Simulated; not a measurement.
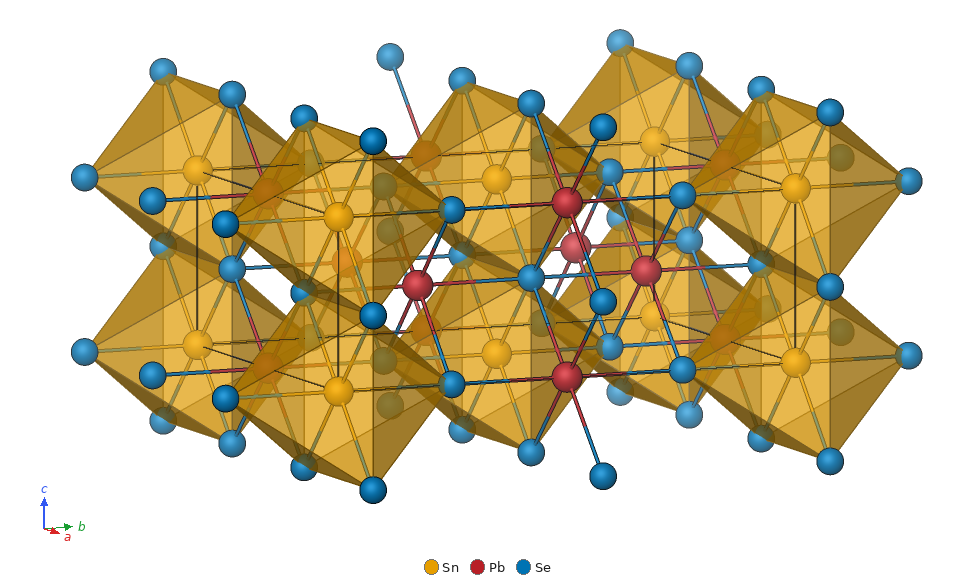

View slightly off an axis, drawn as a polyhedral model. The outline marks the conventional unit cell. Some neighbours outside the box are added. Cell: a = 8.74 Å, b = 12.36 Å, c = 4.37 Å, α = 90.00°, β = 90.00°, γ = 90.00°.

The structure was taken from a structure type filled with these elements by a generator (whether the compound takes this form wasn't checked). Earlier steps of the study, as a rule a relaxation of our own, may have changed the cell and positions, so they can lie some per cent off the listed ones. A calculation with the program used it as input.

### State composition, symmetry and coordination.

The formula is SnPb3Se4. The space group is Cmmm (No. 65); the lattice is base-centred orthorhombic. Atoms per cell: 16 (2 Sn, 6 Pb, 8 Se). The polyhedra are SnSe6 octahedra; they share edges. About every Sn there are six Se in an octahedral arrangement at about 3.1 Å. Pb is linked to six Se in an octahedral arrangement at about 3.1 Å. Se takes two kinds of site: 4i with five Pb and one Sn in an octahedral arrangement (about 3.1 Å to Pb, 3.1 Å to Sn); 4h with four Pb and two Sn in an octahedral arrangement (about 3.1 Å to Pb, 3.1 Å to Sn). The bonds build a three-dimensional framework.

Computational set-up: unnamed code, DFT r2SCAN, scalar-relativistic, plane waves, PAW, wavefunction cutoff 500 eV, k-points about 0.18 Å⁻¹ apart, Gaussian smearing of 0.1 eV, no spin polarisation.

### Does it come out as a metal, or with a gap?

A semiconductor at this level, with a gap of 0.22 eV, direct.

### What does a Bader analysis give?

Sn +0.95 e; Pb +0.95 e; Se -0.95 e.

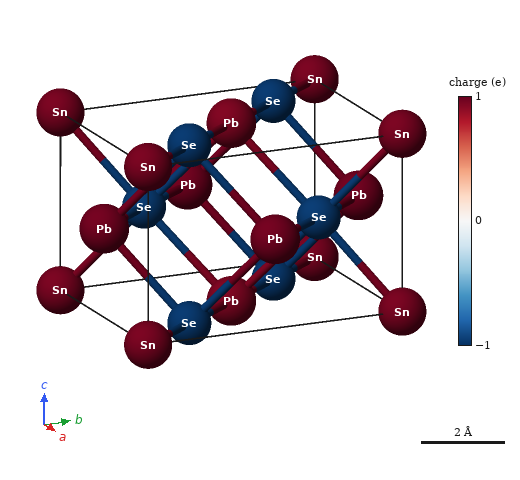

The atoms coloured by those charges. The run's cell of 8 atoms is drawn, so axes and origin can differ from the first picture.

### Does the calculation find this structure at rest?

No. The largest force is 0.01 eV/Å. The pressure is -1.0 GPa, so the cell would contract.

The r2SCAN single point behind this (8 atoms in its input) took 4.1 min on 4 threads of Arm Neoverse N1, with a peak memory of 2.8 GiB. The command was `dft run input.yaml --threads 4 --pin off --max-ram 8192MiB --backend cpu --events-out ev --progress --plain --runs-dir out`. The host was shared with other jobs. The program was a development build.
